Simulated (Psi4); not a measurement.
# M06-2X/cc-pVQZ-DK (sfX2C, density fitting, sweep point 3) run of SOF2 (thionyl fluoride)

What is the vertical ionisation energy of SOF2 (thionyl fluoride) at M06-2X/cc-pVQZ-DK (sfX2C, density fitting, sweep point 3)? 

Program for the calculation: Psi4 1.11.

### Step 1. The structure to begin with

SOF2: 4 atoms, total charge 0, spin state singlet. As SMILES, `O=S(F)F`. The coordinates come from a PBE0-D4/def2-TZVP relaxation.

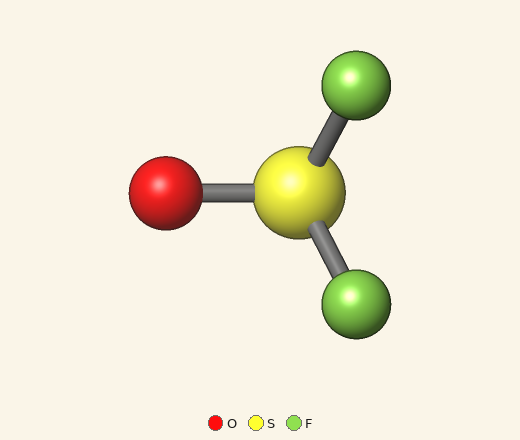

Viewed from a chosen angle; oxygen red, sulfur yellow, fluorine green.

### Step 2. The energy at M06-2X/cc-pVQZ-DK (sfX2C, density fitting, sweep point 3)

The input, job.dat:

```
memory 1.6 GB

molecule m {
  0 1
  O      1.76198064     0.12585576    -1.92336325
  S     -0.28591556    -0.80540127    -0.46430571
  F     -2.12480805     1.51971775     0.00075589
  F      0.64874298    -0.84017224     2.38691307
  units bohr
  symmetry c1
}

set globals {
  basis                cc-pVQZ-DK
  puream               true
  scf_type             df
  dft_radial_points    99
  dft_spherical_points 590
  relativistic         x2c
}

result, w = energy("m06-2x", return_wfn=True)
```

Run with:

```bash
$ psi4 job.dat job.out -n 1
```

job.out:

```text
Psi4 1.11 release

Relativistic analytic gradients are not implemented yet, re-routing to finite differences.

   => Loading Basis Set <=

    Name: CC-PVQZ-DK
    Role: ORBITAL
    Keyword: BASIS

         ---------------------------------------------------------
                                   SCF
                              RKS Reference
                        1 Threads,   1525 MiB Core
         ---------------------------------------------------------

  ==> Geometry <==

    Molecular point group: c1
    Full point group: C1

    Geometry (in Bohr), charge = 0, multiplicity = 1:

       Center              X                  Y                   Z               Mass
    ------------   -----------------  -----------------  -----------------  -----------------
         O            1.866692889290     0.251804310657    -1.920490544578    15.994914619570
         S           -0.181203310710    -0.679452719343    -0.461433004578    31.972071174400
         F           -2.020095800710     1.645666300657     0.003628595422    18.998403162730
         F            0.753455229290    -0.714223689343     2.389785775422    18.998403162730

  Running in c1 symmetry.

  Rotational constants: A =      0.28509  B =      0.27837  C =      0.16483 [cm^-1]
  Rotational constants: A =   8546.79327  B =   8345.33366  C =   4941.51750 [MHz]
  Nuclear repulsion =  193.929517276310037

  Charge       = 0
  Multiplicity = 1
  Electrons    = 42
  Nalpha       = 21
  Nbeta        = 21

  ==> Algorithm <==

  SCF Algorithm Type is DF.
  DIIS enabled.
  MOM disabled.
  Fractional occupation disabled.
  Guess Type is SAD.
  Energy threshold   = 1.00e-06
  Density threshold  = 1.00e-06
  Integral threshold = 1.00e-12

  ==> Primary Basis <==

  Basis Set: CC-PVQZ-DK
    Blend: CC-PVQZ-DK
    Number of shells: 62
    Number of basis functions: 224
    Number of Cartesian functions: 284
    Spherical Harmonics?: true
    Max angular momentum: 4

  ==> DFT Potential <==

   => LibXC <=

    Version 7.1.2

   => Composite Functional: M06-2X <=

    Deriv               =              1
    GGA                 =           TRUE
    Meta                =           TRUE

    Exchange Hybrid     =           TRUE
    MP2 Hybrid          =          FALSE

   => Exchange Functionals <=

    1.0000   XC_HYB_MGGA_X_M06_2X

   => Exact (HF) Exchange <=

    0.5400               HF

   => Correlation Functionals <=

    1.0000   XC_MGGA_C_M06_2X

   => LibXC Density Thresholds  <==

    XC_MGGA_C_M06_2X:  1.00E-12
    XC_HYB_MGGA_X_M06_2X:  1.00E-15

   => Molecular Quadrature <=

    Radial Scheme          =       TREUTLER
    Pruning Scheme         =           NONE
    Nuclear Scheme         =       TREUTLER

    Blocking Scheme        =         OCTREE
    BS radius alpha        =              1
    Pruning alpha          =              1
    Radial Points          =             99
    Spherical Points       =            590
    Total Points           =         225230
    Total Blocks           =           1700
    Max Points             =            256
    Max Functions          =            222
    Weights Tolerance      =       1.00E-15

   => Loading Basis Set <=

    Name: (CC-PVQZ-DK AUX)
    Role: JKFIT
    Keyword: DF_BASIS_SCF

   => Loading Basis Set <=

    Name: (CC-PVQZ-DK AUX)
    Role: DECON
    Keyword: BASIS_RELATIVISTIC

  ==> Integral Setup <==

  DFHelper Memory: AOs need 0.142 GiB; user supplied 0.142 GiB.
  SCF_SUBTYPE=INCORE selected. In-core MEM_DF algorithm will be used.
  Using in-core AOs.

  ==> MemDFJK: Density-Fitted J/K Matrices <==

    J tasked:                   Yes
    K tasked:                   Yes
    wK tasked:                   No
    Memory [MiB]:               145
    Algorithm:                 Core
    Schwarz Cutoff:           1E-12
    Mask sparsity (%):       2.9416
    Fitting Condition:        1E-10

   => Auxiliary Basis Set <=

  Basis Set: (CC-PVQZ-DK AUX)
    Blend: DEF2-UNIVERSAL-JKFIT
    Number of shells: 113
    Number of basis functions: 359
    Number of Cartesian functions: 434
    Spherical Harmonics?: true
    Max angular momentum: 4

  Cached 33.4% of DFT collocation blocks in 0.840 [GiB].

 OEINTS: Using relativistic (X2C) overlap, kinetic, and potential integrals.
         ------------------------------------------------------------
         Spin-Free X2C Integrals at the One-Electron Level (SFX2C-1e)
         ------------------------------------------------------------

  ==> X2C Options <==

    Computational Basis: CC-PVQZ-DK
    X2C Basis: (CC-PVQZ-DK AUX)
    The X2C Hamiltonian will be computed in the X2C Basis

    Comparing only 224 out of 291 elements of H_Dirac

    The 1-norm of |H_X2C - H_Dirac| is: 134.731729441702

    WARNING: The X2C and Dirac Hamiltonians have substatially different eigenvalues!
             This is probably caused by the recontraction of the basis set.

  Minimum eigenvalue in the overlap matrix is 5.2712966119E-04.
  Reciprocal condition number of the overlap matrix is 9.6698163758E-05.
    Using symmetric orthogonalization.

  ==> Pre-Iterations <==

  SCF Guess: Superposition of Atomic Densities via on-the-fly atomic UHF (no occupation information).

   -------------------------
    Irrep   Nso     Nmo
   -------------------------
     A        224     224
   -------------------------
    Total     224     224
   -------------------------

  ==> Iterations <==

                           Total Energy        Delta E     RMS |[F,P]|

   @DF-RKS iter SAD:  -674.35803205625621   -6.74358e+02   0.00000e+00
   @DF-RKS iter   1:  -674.28675192665060    7.12801e-02   3.18613e-03 DIIS/ADIIS
   @DF-RKS iter   2:  -674.03831744081015    2.48434e-01   4.89042e-03 DIIS/ADIIS
   @DF-RKS iter   3:  -674.45152289227963   -4.13205e-01   6.33121e-04 DIIS/ADIIS
   @DF-RKS iter   4:  -674.45685104266522   -5.32815e-03   2.50686e-04 DIIS/ADIIS
   @DF-RKS iter   5:  -674.45773242814357   -8.81385e-04   2.70750e-05 DIIS
   @DF-RKS iter   6:  -674.45774627672210   -1.38486e-05   5.27239e-06 DIIS
   @DF-RKS iter   7:  -674.45774706288489   -7.86163e-07   1.19988e-06 DIIS
   @DF-RKS iter   8:  -674.45774713582500   -7.29401e-08   3.56784e-07 DIIS
  Energy and wave function converged.

  ==> Post-Iterations <==

   Electrons on quadrature grid:
      Ntotal   =   41.9999988697 ; deviation = -1.130e-06

    Orbital Energies [Eh]
    ---------------------

    Doubly Occupied:

       1A    -90.463041     2A    -25.322278     3A    -25.322260
       4A    -19.687860     5A     -8.538145     6A     -6.411021
       7A     -6.410048     8A     -6.404581     9A     -1.452445
      10A     -1.394299    11A     -1.233057    12A     -0.836168
      13A     -0.694562    14A     -0.663510    15A     -0.637820
      16A     -0.585962    17A     -0.585589    18A     -0.556675
      19A     -0.501072    20A     -0.468314    21A     -0.411750

    Virtual:

      22A     -0.006161    23A      0.037540    24A      0.108121
      25A      0.179206    26A      0.200544    27A      0.204683
      28A      0.232994    29A      0.340165    30A      0.371506
      31A      0.381406    32A      0.425232    33A      0.426876
      34A      0.484798    35A      0.489407    36A      0.520024
      37A      0.582673    38A      0.607889    39A      0.643161
      40A      0.663055    41A      0.710449    42A      0.720237
      43A      0.857671    44A      0.872275    45A      0.938793
      46A      0.987031    47A      0.995387    48A      1.031576
      49A      1.035956    50A      1.059703    51A      1.079722
      52A      1.101566    53A      1.114426    54A      1.178238
      55A      1.210302    56A      1.248422    57A      1.288344
      58A      1.314606    59A      1.314761    60A      1.435713
      61A      1.459586    62A      1.523511    63A      1.577827
      64A      1.582427    65A      1.688812    66A      1.716330
      67A      1.730289    68A      1.762156    69A      1.861617
      70A      1.909811    71A      1.994162    72A      2.017740
      73A      2.018932    74A      2.106132    75A      2.113196
      76A      2.155442    77A      2.579141    78A      2.592914
      79A      2.744355    80A      2.771901    81A      2.797006
      82A      2.797177    83A      2.827417    84A      2.849622
      85A      2.857997    86A      2.899565    87A      2.905589
      88A      2.943844    89A      2.949990    90A      3.032579
      91A      3.035840    92A      3.046702    93A      3.082373
      94A      3.090868    95A      3.214581    96A      3.236406
      97A      3.282834    98A      3.289161    99A      3.363980
     100A      3.425575   101A      3.446005   102A      3.506422
     103A      3.511117   104A      3.595739   105A      3.605501
     106A      3.638552   107A      3.834205   108A      3.905136
     109A      3.945743   110A      3.977957   111A      3.996707
     112A      4.150156   113A      4.153663   114A      4.172529
     115A      4.173043   116A      4.266324   117A      4.273024
     118A      4.301585   119A      4.324710   120A      4.361581
     121A      4.406996   122A      4.432872   123A      4.500669
     124A      4.579827   125A      4.613001   126A      4.639839
     127A      4.667716   128A      4.729100   129A      4.856079
     130A      4.901556   131A      4.980491   132A      5.067654
     133A      5.071702   134A      5.094097   135A      5.199977
     136A      5.212268   137A      5.325614   138A      5.345950
     139A      5.353096   140A      5.729030   141A      5.747812
     142A      5.765480   143A      5.816454   144A      5.852211
     145A      5.873541   146A      6.595837   147A      6.951371
     148A      7.551445   149A      8.758812   150A      8.758986
     151A      8.789994   152A      8.799472   153A      8.977553
     154A      9.030100   155A      9.197659   156A      9.211577
     157A      9.212949   158A     10.117005   159A     10.119673
     160A     10.700029   161A     10.813181   162A     10.816962
     163A     11.043499   164A     11.056165   165A     11.261118
     166A     11.266430   167A     11.273999   168A     11.289006
     169A     11.290530   170A     11.297130   171A     11.297246
     172A     11.297447   173A     11.297490   174A     11.321786
     175A     11.341583   176A     11.344265   177A     11.362701
     178A     11.398296   179A     11.400609   180A     11.416913
     181A     11.452370   182A     11.464989   183A     11.651928
     184A     11.657355   185A     11.712127   186A     11.889564
     187A     11.910759   188A     12.216669   189A     12.222879
     190A     12.405811   191A     12.450165   192A     12.520573
     193A     12.539914   194A     12.975524   195A     13.490877
     196A     13.501918   197A     14.393730   198A     14.402551
     199A     14.404141   200A     14.407674   201A     14.467107
     202A     14.500580   203A     14.564589   204A     14.605623
     205A     14.803546   206A     14.818397   207A     14.818448
     208A     14.841956   209A     15.049418   210A     15.182276
     211A     15.683765   212A     15.711287   213A     15.743866
     214A     15.755433   215A     16.007582   216A     16.015842
     217A     16.050983   218A     16.064856   219A     16.110300
     220A     16.126477   221A     19.262368   222A     41.024449
     223A     52.379361   224A     52.445334

    Final Occupation by Irrep:
              A
    DOCC [    21 ]
    NA   [    21 ]
    NB   [    21 ]

  @DF-RKS Final Energy:  -674.45774713582500

   => Energetics <=

    Nuclear Repulsion Energy =            193.9295172763100368
    One-Electron Energy =               -1317.9310119502379166
    Two-Electron Energy =                 475.9603602169908640
    DFT Exchange-Correlation Energy =     -26.4166126788880362
    Empirical Dispersion Energy =           0.0000000000000000
    VV10 Nonlocal Energy =                  0.0000000000000000
    Total Energy =                       -674.4577471358250023

Computation Completed

Properties will be evaluated at   0.000000,   0.000000,   0.000000 [a0]

Properties computed using the SCF density matrix

 Multipole Moments:

 ------------------------------------------------------------------------------------
     Multipole            Electronic (a.u.)      Nuclear  (a.u.)        Total (a.u.)
 ------------------------------------------------------------------------------------

 L = 1.  Multiply by 2.5417464519 to convert [e a0] to [Debye]
 Dipole X            :         -1.1074565            0.6345250           -0.4729315
 Dipole Y            :         -0.0602966           -0.4738255           -0.5341221
 Dipole Z            :          1.2273924           -1.2061231            0.0212693
 Magnitude           :                                                    0.7137247

 ------------------------------------------------------------------------------------

	total time  =         28 seconds =       0.47 minutes

    Psi4 run time: 0:00:27.68
```

Wall time 29 s (1 thread of Intel Xeon 6975P-C (Granite Rapids), shared host); peak memory 1.3 GiB.

[end of part 1 of 2]
